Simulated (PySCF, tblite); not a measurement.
# CH10GeO2Si2: a rotation path, then NMR shifts on frames

How do NMR shifts of CH10GeO2Si2 (`C[SiH2][O][GeH2][O][SiH3]`) change as the atoms move?

Computed with tblite 0.8.0 and PySCF 2.14.0, with density-fitted response routines of our own, on a single molecule in the gas phase. Atoms are numbered from 0 throughout.

**1. The starting structure**

16 atoms, charge 0, multiplicity 1; geometry from: GFN2-xTB.

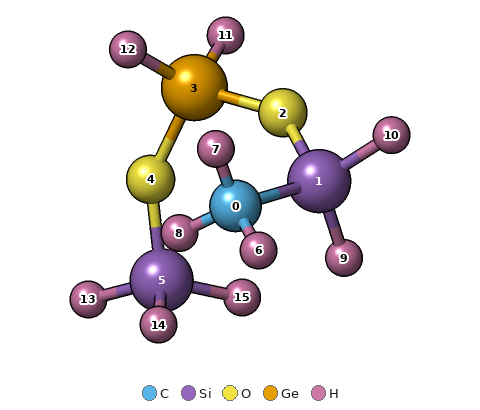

As it starts; carbon blue, silicon purple, oxygen yellow, germanium amber, hydrogen pink, atoms numbered.

**2. The rotation path with GFN2-xTB**

Job settings and geometry (Å):

```
{"job": {"kind": "neb", "xc": "GFN2-xTB", "basis": "xTB", "atoms": [4, 3, 2, 1], "turn": 120}, "charge": 0, "multiplicity": 1}
C     -2.227579     0.617771     0.120430
Si    -1.401947    -1.067947    -0.165846
O     -0.297193    -1.366347     1.003610
Ge     0.950743    -0.619583     1.923785
O      1.873614     0.405450     0.890050
Si     2.207905     0.864753    -0.634841
H     -2.976828     0.831644    -0.635490
H     -2.718186     0.654097     1.091107
H     -1.491039     1.419158     0.097854
H     -0.716855    -1.099674    -1.463389
H     -2.325767    -2.188616     0.017635
H      1.829468    -1.738066     2.395456
H      0.355606     0.282953     2.966542
H      3.370334     1.728547    -0.442414
H      1.055895     1.591354    -1.178104
H      2.504230    -0.306551    -1.462829
```

With the program's defaults for keys left out, this is: GFN2-xTB climbing-image nudged elastic band, gas phase.

Run with:

```bash
> OMP_NUM_THREADS=1 python probes_run.py task.json out
```

The driver reads the jobs from task.json and runs them one after another.

Standard output:

```text
image   E - E0 / eV
  0      -0.0000
  1       0.0049
  2       0.0128
  3       0.0132
  4       0.0137
  5       0.0193
  6       0.0243
  7       0.0258
  8       0.0149
```

The final band, with the dihedral O4–Ge3–O2–Si1:

```tsv
image	dihedral (°)	energy (eV)	energy (kcal/mol)
0	-41	0.000	0.0
1	-34	0.005	0.1
2	-22	0.013	0.3
3	-10	0.013	0.3
4	3	0.014	0.3
5	19	0.019	0.4
6	40	0.024	0.6
7	56	0.026	0.6
8	43	0.015	0.3
```

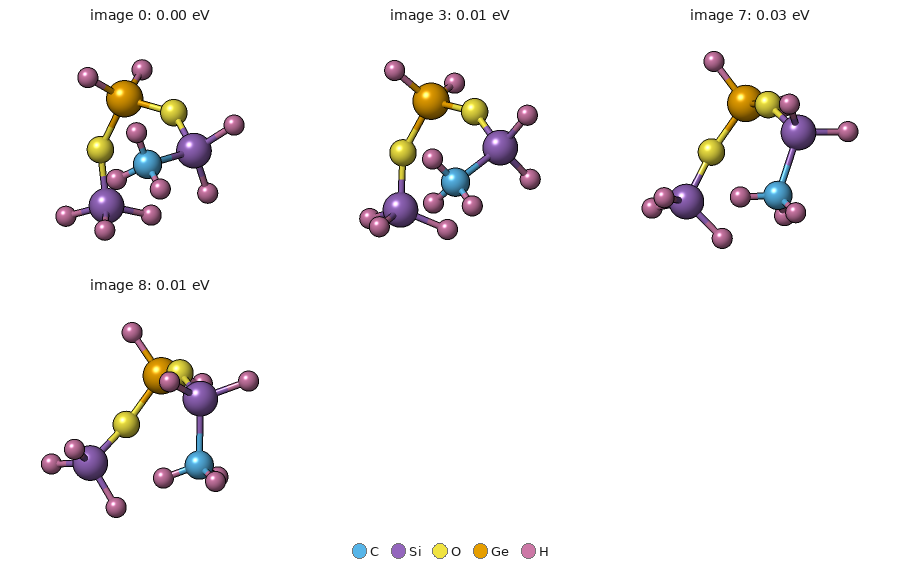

Images along the band.

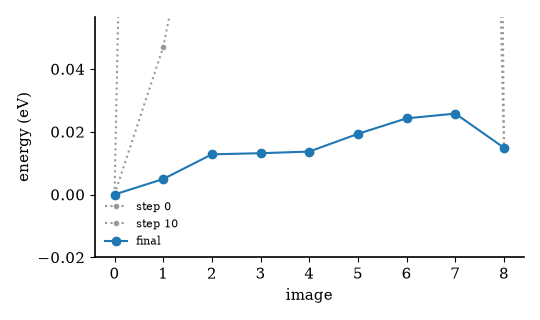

Energy along the band, early and final.

**3. Nuclear shieldings: image 0, PBE0/pcSseg-1**

Job settings and geometry (Å):

```
{"job": {"kind": "nmr", "xc": "PBE0", "basis": "pcSseg-1", "pop": false}, "charge": 0, "multiplicity": 1}
C     -2.227600     0.617800     0.120400
Si    -1.401900    -1.067900    -0.165800
O     -0.297200    -1.366300     1.003600
Ge     0.950700    -0.619600     1.923800
O      1.873600     0.405400     0.890000
Si     2.207900     0.864800    -0.634800
H     -2.976800     0.831600    -0.635500
H     -2.718200     0.654100     1.091100
H     -1.491000     1.419200     0.097900
H     -0.716900    -1.099700    -1.463400
H     -2.325800    -2.188600     0.017600
H      1.829500    -1.738100     2.395500
H      0.355600     0.283000     2.966500
H      3.370300     1.728500    -0.442400
H      1.055900     1.591400    -1.178100
H      2.504200    -0.306600    -1.462800
```

Level: GIAO PBE0/pcSseg-1 NMR shielding, non-relativistic, gas phase.

Standard output:

```text
coarse grid: 60504 points
cycle   1  E = -2849.4274033503  dE = -1.409e-01  |g| = 1.405e+00  |ddm| = 3.717e+00
cycle   2  E = -2848.9799307656  dE =  4.475e-01  |g| = 2.068e+00  |ddm| = 2.254e+00
cycle   3  E = -2849.6747033131  dE = -6.948e-01  |g| = 2.523e-01  |ddm| = 1.681e+00
cycle   4  E = -2849.6850663491  dE = -1.036e-02  |g| = 7.879e-02  |ddm| = 2.132e-01
cycle   5  E = -2849.6858280914  dE = -7.617e-04  |g| = 8.837e-03  |ddm| = 5.142e-02
cycle   6  E = -2849.6858407344  dE = -1.264e-05  |g| = 4.361e-03  |ddm| = 1.061e-02
cycle   7  E = -2849.6858436491  dE = -2.915e-06  |g| = 1.759e-03  |ddm| = 3.739e-03
final grid: 124240 points
cycle   8  E = -2849.6859092718  dE =  9.845e-07  |g| = 3.021e-03  |ddm| = 3.301e-03
cycle   9  E = -2849.6859057470  dE =  3.525e-06  |g| = 5.399e-03  |ddm| = 5.373e-03
cycle  10  E = -2849.6859108731  dE = -5.126e-06  |g| = 1.313e-04  |ddm| = 3.446e-03
cycle  11  E = -2849.6859108765  dE = -3.400e-09  |g| = 1.999e-05  |ddm| = 1.338e-04
cycle  12  E = -2849.6859108766  dE = -7.685e-11  |g| = 5.511e-06  |ddm| = 1.797e-05
converged SCF energy = -2849.6859108766

GIAO shielding tensors (ppm)
atom      isotropic    diamagn.    paramagn.     s11        s22        s33       span
  0 C      186.853     256.796     -69.943    176.214    189.029    195.316     19.101
  1 Si     364.903     880.910    -516.007    313.543    362.019    419.149    105.606
  2 O      286.611     404.637    -118.026    229.277    279.902    350.654    121.377
  3 Ge    1346.298    2756.405   -1410.108   1316.699   1336.489   1385.705     69.007
  4 O      311.120     404.193     -93.073    245.034    299.587    388.738    143.704
  5 Si     388.130     880.370    -492.240    349.266    352.936    462.188    112.922
  6 H       31.728      30.298       1.430     27.564     27.993     39.627     12.063
  7 H       31.116      30.994       0.122     27.115     28.821     37.412     10.297
  8 H       31.048      35.160      -4.112     26.582     30.082     36.480      9.898
  9 H       26.306      32.008      -5.702     22.836     25.194     30.888      8.052
 10 H       26.346      29.279      -2.933     22.276     24.744     32.018      9.742
 11 H       26.410      28.011      -1.601     19.521     20.919     38.791     19.270
 12 H       26.344      29.187      -2.843     20.080     21.062     37.889     17.808
 13 H       26.437      28.899      -2.462     22.593     24.458     32.260      9.667
 14 H       26.481      32.159      -5.678     22.582     26.256     30.607      8.025
 15 H       26.436      30.599      -4.163     23.341     24.578     31.389      8.048
```

Wall time 93 s (1 thread, shared host).

The references, computed at this level on geometries of the same kind, shield at (ppm): ¹H TMS 31.72, ¹³C TMS 186.9, ²⁹Si TMS 349.2, ¹⁷O H2O 336.1, ⁷³Ge GeMe4 1331. Their shielding less the atom's gives the shift. The references are single molecules in the gas phase, so shifts against H2O, NH3, PH3, H3PO4 or CFCl3 are not on the usual liquid scales and can be off by tens of ppm. Each atom is listed at this fixed geometry, with no averaging over motion; a spectrum would average atoms that exchange fast.

```tsv
atoms	environment	σ (ppm)	δ (ppm)
C0	methyl carbon bonded to Si	186.9	0.1
H9	hydrogen on a silicon bonded to C, O	26.31	5.41
H12	hydrogen on a germanium bonded to 2 O	26.34	5.37
H10	hydrogen on a silicon bonded to C, O	26.35	5.37
H11	hydrogen on a germanium bonded to 2 O	26.41	5.31
H15	hydrogen on a silicon bonded to O	26.44	5.28
H13	hydrogen on a silicon bonded to O	26.44	5.28
H14	hydrogen on a silicon bonded to O	26.48	5.24
H8	hydrogen on a methyl carbon bonded to Si	31.05	0.67
H7	hydrogen on a methyl carbon bonded to Si	31.12	0.60
H6	hydrogen on a methyl carbon bonded to Si	31.73	-0.01
Si1	silicon bonded to C, O, 2 H	364.9	-15.7
Si5	silicon bonded to O, 3 H	388.1	-39.0
O2	oxygen bonded to Ge, Si	286.6	49.5
O4	oxygen bonded to Ge, Si	311.1	25.0
Ge3	germanium bonded to 2 O, 2 H	1346	-15
```

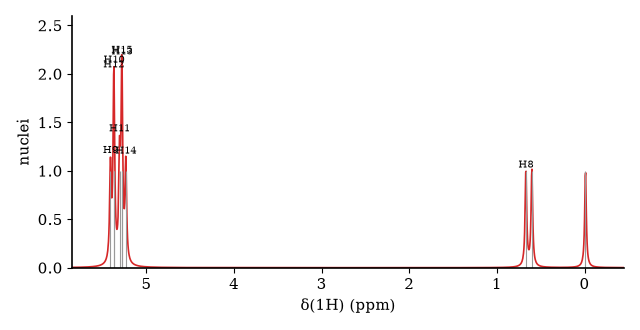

¹H lines at the computed shifts, without couplings. Lines are broadened to a width of 0.02 ppm (Lorentzian).

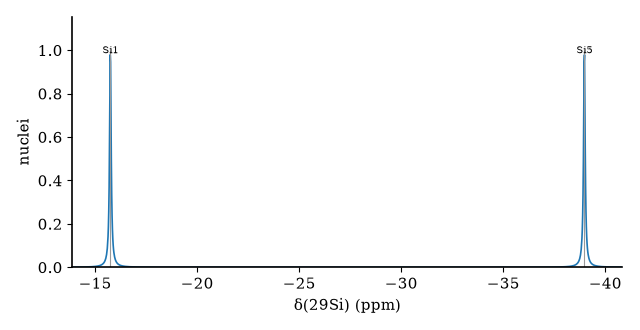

²⁹Si lines at the computed shifts, without couplings. Lines are broadened to a width of 0.09 ppm (Lorentzian).

Orbitals, density, ELF and potential are computed afterwards from the orbital file.

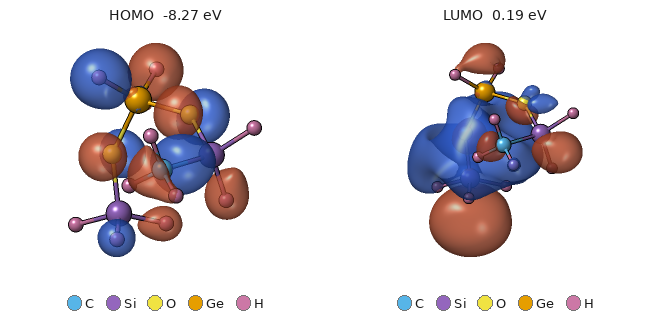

Frontier orbitals at PBE0/pcSseg-1; each surface holds 70 % of the orbital's density, blue and red mark the sign.

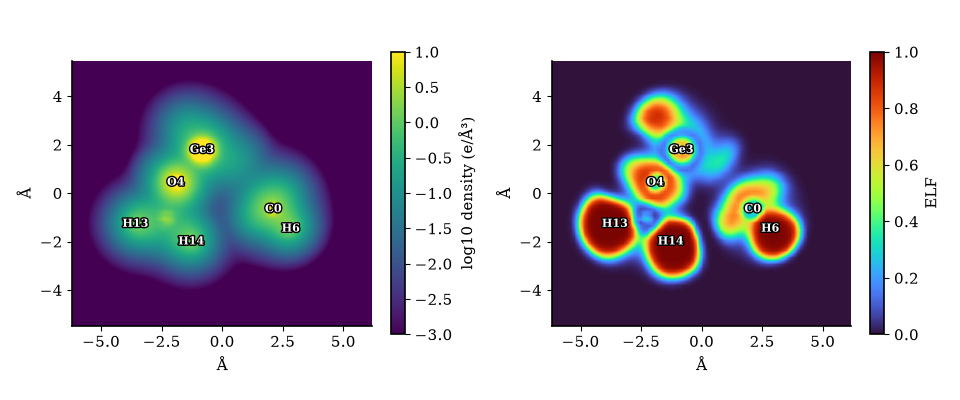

Density (left) and ELF (right) in a plane through or near 6 of the atoms.

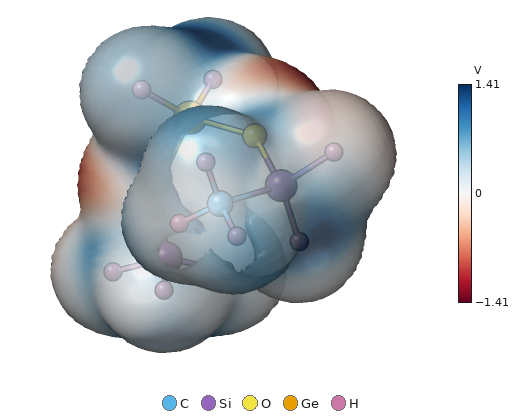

The potential that a unit positive charge feels on the 0.002 e/bohr³ surface, from -0.93 V near O2 to 1.41 V near Ge3.

**4. NMR shieldings: image 3, PBE0/pcSseg-1**

Job settings and geometry (Å):

```
{"job": {"kind": "nmr", "xc": "PBE0", "basis": "pcSseg-1", "pop": false}, "charge": 0, "multiplicity": 1}
C     -2.003200     0.583100    -0.268200
Si    -1.505600    -1.225300     0.014000
O     -0.388100    -1.353300     1.201000
Ge     1.039300    -0.768000     1.954100
O      1.778900     0.426700     0.959100
Si     2.012100     1.161500    -0.471500
H     -2.751500     0.675800    -1.049400
H     -2.412400     1.028600     0.636900
H     -1.141900     1.177100    -0.562700
H     -0.926100    -1.801700    -1.205000
H     -2.606400    -2.029700     0.549100
H      1.982100    -1.930600     2.064500
H      0.654200    -0.066800     3.223000
H      3.377300     1.671200    -0.370500
H      1.042100     2.255000    -0.583400
H      1.841500     0.205300    -1.567300
```

Level: GIAO PBE0/pcSseg-1 NMR shielding, non-relativistic, gas phase.

Standard output:

```text
coarse grid: 60504 points
cycle   1  E = -2849.4271316913  dE = -1.372e-01  |g| = 1.406e+00  |ddm| = 3.728e+00
cycle   2  E = -2848.9832169568  dE =  4.439e-01  |g| = 2.065e+00  |ddm| = 2.266e+00
cycle   3  E = -2849.6739506024  dE = -6.907e-01  |g| = 2.522e-01  |ddm| = 1.693e+00
cycle   4  E = -2849.6842781860  dE = -1.033e-02  |g| = 7.831e-02  |ddm| = 2.143e-01
cycle   5  E = -2849.6850148696  dE = -7.367e-04  |g| = 8.630e-03  |ddm| = 5.098e-02
cycle   6  E = -2849.6850279428  dE = -1.307e-05  |g| = 3.707e-03  |ddm| = 1.053e-02
cycle   7  E = -2849.6850299959  dE = -2.053e-06  |g| = 1.729e-03  |ddm| = 3.406e-03
final grid: 124240 points
cycle   8  E = -2849.6850475256  dE =  1.013e-06  |g| = 3.029e-03  |ddm| = 3.631e-03
cycle   9  E = -2849.6850440010  dE =  3.525e-06  |g| = 5.405e-03  |ddm| = 5.397e-03
cycle  10  E = -2849.6850491421  dE = -5.141e-06  |g| = 1.078e-04  |ddm| = 3.465e-03
cycle  11  E = -2849.6850491443  dE = -2.184e-09  |g| = 1.434e-05  |ddm| = 1.029e-04
cycle  12  E = -2849.6850491444  dE = -3.365e-11  |g| = 4.365e-06  |ddm| = 1.518e-05
converged SCF energy = -2849.6850491444

GIAO shielding tensors (ppm)
atom      isotropic    diamagn.    paramagn.     s11        s22        s33       span
  0 C      185.509     257.871     -72.362    173.007    189.268    194.253     21.246
  1 Si     367.168     880.548    -513.380    316.452    365.088    419.964    103.512
  2 O      290.796     404.695    -113.899    234.487    271.158    366.741    132.254
  3 Ge    1350.560    2755.904   -1405.344   1320.268   1346.377   1385.033     64.765
  4 O      314.506     404.423     -89.917    245.760    303.991    393.766    148.006
  5 Si     390.094     880.452    -490.358    350.926    356.374    462.982    112.056
  6 H       31.734      30.584       1.150     27.663     27.982     39.557     11.894
  7 H       31.061      32.071      -1.010     27.354     28.712     37.116      9.763
  8 H       30.895      36.298      -5.403     25.866     29.428     37.390     11.524
  9 H       26.326      31.007      -4.681     22.884     24.841     31.252      8.368
 10 H       26.375      28.837      -2.463     22.271     24.874     31.979      9.708
 11 H       26.321      27.989      -1.668     19.513     20.910     38.539     19.027
 12 H       26.346      28.510      -2.165     19.852     20.873     38.311     18.459
 13 H       26.434      28.832      -2.397     22.584     24.504     32.216      9.631
 14 H       26.372      31.363      -4.991     22.791     25.643     30.682      7.892
 15 H       26.463      31.624      -5.161     23.334     25.055     30.999      7.665
```

It took 77 s on 1 thread, shared host.

In short: δ C0 1.4, Si1 -18.0, Si5 -40.9, O2 45.3, H11 5.40, H9 5.39 ppm.

**5. Nuclear shieldings: image 7, PBE0/pcSseg-1**

Job settings and geometry (Å):

```
{"job": {"kind": "nmr", "xc": "PBE0", "basis": "pcSseg-1", "pop": false}, "charge": 0, "multiplicity": 1}
C     -1.657300     0.201000    -0.901700
Si    -1.786900    -1.128900     0.443900
O     -0.521100    -1.075300     1.479200
Ge     1.181900    -1.022300     1.710300
O      1.847300     0.324700     0.875800
Si     1.817200     1.650000    -0.064300
H     -2.544700     0.226400    -1.526700
H     -1.528800     1.190100    -0.467800
H     -0.803000     0.017400    -1.547900
H     -1.800500    -2.465500    -0.165600
H     -2.919600    -0.895600     1.341200
H      1.821700    -2.244000     1.112600
H      1.382100    -0.775900     3.173900
H      3.136900     2.243700     0.139900
H      0.738700     2.537900     0.374100
H      1.628400     1.225300    -1.453500
```

Level: GIAO PBE0/pcSseg-1 NMR shielding, non-relativistic, gas phase.

Standard output:

```text
coarse grid: 60504 points
cycle   1  E = -2849.4272471682  dE = -1.404e-01  |g| = 1.406e+00  |ddm| = 3.728e+00
cycle   2  E = -2848.9689986203  dE =  4.582e-01  |g| = 2.082e+00  |ddm| = 2.287e+00
cycle   3  E = -2849.6739919084  dE = -7.050e-01  |g| = 2.578e-01  |ddm| = 1.716e+00
cycle   4  E = -2849.6848206263  dE = -1.083e-02  |g| = 7.974e-02  |ddm| = 2.191e-01
cycle   5  E = -2849.6855780270  dE = -7.574e-04  |g| = 1.113e-02  |ddm| = 5.282e-02
cycle   6  E = -2849.6855967602  dE = -1.873e-05  |g| = 6.007e-03  |ddm| = 1.256e-02
cycle   7  E = -2849.6856024853  dE = -5.725e-06  |g| = 1.674e-03  |ddm| = 4.641e-03
final grid: 124240 points
cycle   8  E = -2849.6855908038  dE =  5.434e-07  |g| = 2.543e-03  |ddm| = 3.389e-03
cycle   9  E = -2849.6855885480  dE =  2.256e-06  |g| = 4.399e-03  |ddm| = 4.539e-03
cycle  10  E = -2849.6855919505  dE = -3.403e-06  |g| = 2.114e-04  |ddm| = 2.868e-03
cycle  11  E = -2849.6855919600  dE = -9.531e-09  |g| = 3.202e-05  |ddm| = 2.081e-04
cycle  12  E = -2849.6855919603  dE = -2.251e-10  |g| = 6.436e-06  |ddm| = 2.781e-05
converged SCF energy = -2849.6855919603

GIAO shielding tensors (ppm)
atom      isotropic    diamagn.    paramagn.     s11        s22        s33       span
  0 C      185.434     258.572     -73.138    172.245    189.753    194.305     22.060
  1 Si     367.448     880.442    -512.995    316.807    364.893    420.643    103.835
  2 O      287.323     405.028    -117.704    220.141    262.564    379.266    159.126
  3 Ge    1352.780    2755.875   -1403.095   1325.585   1344.805   1387.951     62.366
  4 O      315.504     404.618     -89.114    244.730    306.031    395.752    151.023
  5 Si     390.680     880.475    -489.796    353.346    358.099    460.595    107.249
  6 H       31.694      30.378       1.316     27.662     27.781     39.639     11.977
  7 H       30.994      34.900      -3.906     27.084     29.339     36.559      9.475
  8 H       31.062      35.817      -4.755     27.260     29.532     36.393      9.133
  9 H       26.344      29.388      -3.044     22.469     24.941     31.621      9.152
 10 H       26.390      28.880      -2.491     22.272     24.933     31.964      9.693
 11 H       26.265      28.655      -2.390     19.773     20.946     38.076     18.303
 12 H       26.393      27.793      -1.400     19.463     21.032     38.683     19.220
 13 H       26.489      28.816      -2.327     22.649     24.623     32.195      9.545
 14 H       26.489      31.463      -4.974     23.322     25.272     30.873      7.551
 15 H       26.517      31.704      -5.187     23.257     25.443     30.850      7.593
```

Run time: 78 s. Hardware: 1 thread, shared host.

This run: δ C0 1.5, Si1 -18.3, Si5 -41.5, O2 48.8, H11 5.45, H9 5.37 ppm.

**6. NMR shieldings: image 8, PBE0/pcSseg-1**

Job settings and geometry (Å):

```
{"job": {"kind": "nmr", "xc": "PBE0", "basis": "pcSseg-1", "pop": false}, "charge": 0, "multiplicity": 1}
C     -1.518000    -0.106300    -1.114500
Si    -1.827400    -0.901700     0.579800
O     -0.446300    -1.120100     1.427000
Ge     1.268000    -1.120800     1.505600
O      1.869100     0.265000     0.681200
Si     1.673600     1.796000     0.168800
H     -2.433700    -0.043000    -1.695200
H     -1.121400     0.901200    -1.009600
H     -0.796300    -0.679600    -1.692700
H     -2.391300    -2.248900     0.438600
H     -2.635600    -0.036700     1.443600
H      1.822500    -2.296800     0.754300
H      1.597200    -1.001600     2.964300
H      2.906400     2.466300     0.578900
H      0.493900     2.413800     0.780300
H      1.531600     1.722200    -1.287000
```

Level: GIAO PBE0/pcSseg-1 NMR shielding, non-relativistic, gas phase.

Standard output:

```text
coarse grid: 60504 points
cycle   1  E = -2849.4266908395  dE = -1.374e-01  |g| = 1.406e+00  |ddm| = 3.724e+00
cycle   2  E = -2848.9720419875  dE =  4.546e-01  |g| = 2.078e+00  |ddm| = 2.286e+00
cycle   3  E = -2849.6736201466  dE = -7.016e-01  |g| = 2.562e-01  |ddm| = 1.715e+00
cycle   4  E = -2849.6843074684  dE = -1.069e-02  |g| = 7.908e-02  |ddm| = 2.176e-01
cycle   5  E = -2849.6850568747  dE = -7.494e-04  |g| = 8.792e-03  |ddm| = 5.150e-02
cycle   6  E = -2849.6850707389  dE = -1.386e-05  |g| = 3.610e-03  |ddm| = 1.071e-02
cycle   7  E = -2849.6850726760  dE = -1.937e-06  |g| = 1.745e-03  |ddm| = 3.385e-03
final grid: 124240 points
cycle   8  E = -2849.6850286067  dE =  9.915e-07  |g| = 2.973e-03  |ddm| = 3.272e-03
cycle   9  E = -2849.6850252307  dE =  3.376e-06  |g| = 5.293e-03  |ddm| = 5.305e-03
cycle  10  E = -2849.6850301639  dE = -4.933e-06  |g| = 1.116e-04  |ddm| = 3.400e-03
cycle  11  E = -2849.6850301662  dE = -2.325e-09  |g| = 1.553e-05  |ddm| = 1.011e-04
cycle  12  E = -2849.6850301663  dE = -3.865e-11  |g| = 3.039e-06  |ddm| = 1.459e-05
converged SCF energy = -2849.6850301663

GIAO shielding tensors (ppm)
atom      isotropic    diamagn.    paramagn.     s11        s22        s33       span
  0 C      185.610     258.397     -72.787    173.361    189.432    194.037     20.676
  1 Si     367.088     880.462    -513.374    317.728    363.580    419.955    102.227
  2 O      291.106     405.178    -114.072    230.332    264.519    378.468    148.137
  3 Ge    1352.439    2756.098   -1403.659   1325.321   1346.086   1385.909     60.588
  4 O      314.672     405.251     -90.579    245.168    301.173    397.674    152.506
  5 Si     390.519     880.575    -490.056    350.440    360.508    460.610    110.170
  6 H       31.664      30.364       1.301     27.554     27.836     39.602     12.048
  7 H       30.932      35.837      -4.905     26.550     29.455     36.792     10.242
  8 H       31.123      34.630      -3.507     27.417     29.580     36.372      8.955
  9 H       26.347      28.823      -2.476     22.244     24.891     31.906      9.662
 10 H       26.326      29.607      -3.280     22.578     24.787     31.614      9.037
 11 H       26.296      28.841      -2.545     19.905     20.798     38.184     18.279
 12 H       26.356      27.814      -1.458     19.529     20.924     38.615     19.086
 13 H       26.466      28.808      -2.342     22.605     24.542     32.250      9.645
 14 H       26.447      31.584      -5.137     23.283     25.396     30.661      7.378
 15 H       26.484      31.380      -4.896     23.155     25.194     31.103      7.948
```

Wall time 78 s (1 thread, shared host).

This run: δ C0 1.3, Si1 -17.9, Si5 -41.4, O2 45.0, H11 5.42, H10 5.39 ppm.

**7. Side by side: NMR shifts**

Shifts (ppm) of some atoms, chosen among heavy atoms and hydrogens apart, with basis size and wall time:

```tsv
frame	H8	H7	Si1	Si5	O2	O4	Ge3	functions	time
image 0	0.67	0.60	-15.7	-39.0	49.5	25.0	-15	190	93 s
image 3	0.82	0.66	-18.0	-40.9	45.3	21.6	-20	190	77 s
image 7	0.66	0.72	-18.3	-41.5	48.8	20.6	-22	190	78 s
image 8	0.59	0.78	-17.9	-41.4	45.0	21.4	-21	190	78 s
```

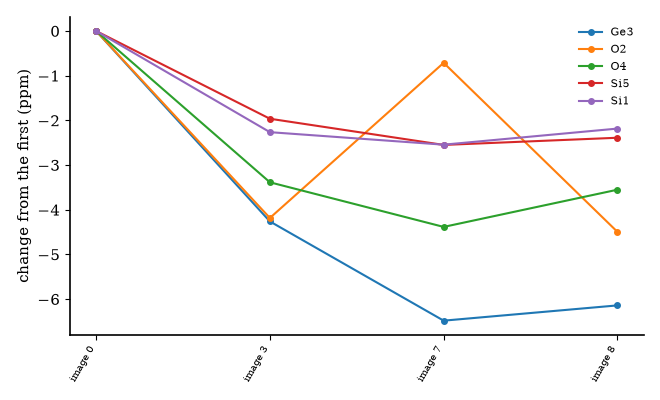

How five of the tabulated atoms move from run to run.

**8. Results**

| quantity | value |
| --- | --- |
| barrier | 0.026 eV (0.6 kcal/mol) at image 7 |
| end to end (GFN2-xTB) | 0.015 eV |
| ¹³C shifts against TMS (PBE0/pcSseg-1, image 0) | 0.1 ppm |
| ¹H shifts against TMS (PBE0/pcSseg-1, image 0) | 5.41, 5.37, 5.37, 5.31, 5.28, 5.28, 5.24, 0.67, 0.60, -0.01 ppm |
| ²⁹Si shifts against TMS (PBE0/pcSseg-1, image 0) | -15.7, -39.0 ppm |
| ¹⁷O shifts against H2O (PBE0/pcSseg-1, image 0) | 49.5, 25.0 ppm |
| ⁷³Ge shifts against GeMe4 (PBE0/pcSseg-1, image 0) | -15 ppm |
| surface potential, least and greatest | -0.93 V and 1.41 V |
| range of the shift of Ge3 | -22 to -15 ppm |

In words: Along the band the dihedral turns by 84°, and the top (dihedral 56°) lies 0.6 kcal/mol above the start (GFN2-xTB, rough), so at room temperature this motion is fast. Ends this close can change order at a higher level. The top was not checked by a frequency run. Shifts at one fixed geometry are not the observed spectrum, which averages over the motion. In the first frame run (image 0): Shielding is most anisotropic at O4 (span 144 ppm, paramagnetic term -93 ppm). Across the 4 runs the shift of Ge3 moves most, between -22 (image 7) and -15 ppm (image 0). Spin-orbit coupling is left out, which matters for shieldings and couplings at and beside the heavy atoms.
